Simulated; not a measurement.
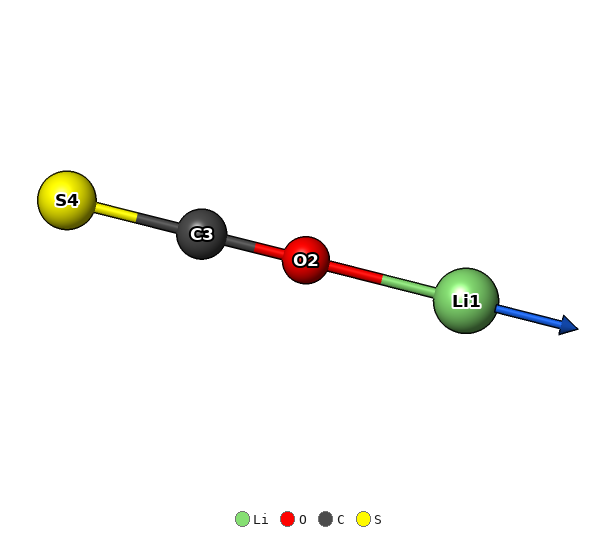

The arrows show one normal mode. The species has charge +1 and is a spin singlet. Harmonic vibrations computed with RKS PBE0-D4/def2-TZVP at a stationary point of the same level.

**Describe the motion.**

Mostly Li–O stretching.

**Estimate its harmonic wavenumber.**

467 cm⁻¹; it is mode 3 of 7 counted from the lowest.

The PBE0-D4/def2-TZVP vibrational analysis behind this (4 atoms in its input) took 14 s of wall time on 2 threads of Arm Neoverse V2. The host was shared with other jobs. The program was a development build.
